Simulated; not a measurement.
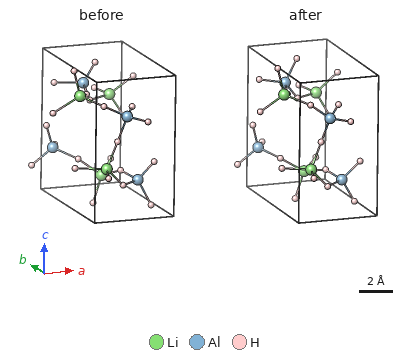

The structure of crystalline LiAlH₄ (a generated structure, set up in P1) (coarse preliminary run) before (left) and after (right) a relaxation, at one scale.

A ball-and-stick model of the cell of the calculation, seen slightly off an axis.

Method: DFT PBE, scalar-relativistic, plane waves, PAW. Set-up: plane-wave cutoff 420 eV; k-point mesh 4 × 2 × 2; occupations gaussian; smearing width 0.1 eV; no spin polarisation; cell and atoms relaxed; force threshold 0.025 eV/Å; at most 60 steps.

**Describe what moved and what it gained.**

An H atom moves most relative to the cell: 0.27 Å roughly along [−3 3 −1]. By element the largest moves are H 0.27 Å, Li 0.22 Å, Al 0.21 Å. The drawn cell changes as follows: a 5.123 → 5.091 Å (−0.6 %), b 8.866 → 8.822 Å (−0.5 %), c 8.931 → 8.846 Å (−0.9 %), α 92.2° → 90.3°, β 90.4° → 90.0°, γ 91.5° → 90.1°; the volume changes by −1.9 %. Some distances before and after: Al–H 1.861 → 1.624 Å, Al–H 1.832 → 1.620 Å, H–Li 2.006 → 1.813 Å, Al–H 1.820 → 1.628 Å. Among the angles between lasting bonds that change: H–Al–H 96.2° → 110.8°, H–Al–H 122.7° → 108.8°, Li–H–Al 118.7° → 132.1°. The space group stays P1 (No. 1). After 4 accepted moves (5 points after the start) the energy has fallen by 1.839 eV per cell of the calculation. The largest force component goes from 3.4 to 0.0062 eV/Å. The pressure goes from −0.10 to −0.01 GPa. At 1 point the geometry stayed and the basis and grid were re-selected for the new cell (energy shift of 3.5 meV per cell of the calculation at most each time).

Time and hardware: the PBE cell relaxation behind this (24 atoms in its input) took 98 s of wall time on one thread of Arm Neoverse V1, with a peak memory of 0.54 GiB. Launch command: `dft run input.yaml --threads 1 --pin off --max-ram 2560MiB --backend cpu --events-out ev --progress --plain --runs-dir out`. The host was shared, and the program was a development build.
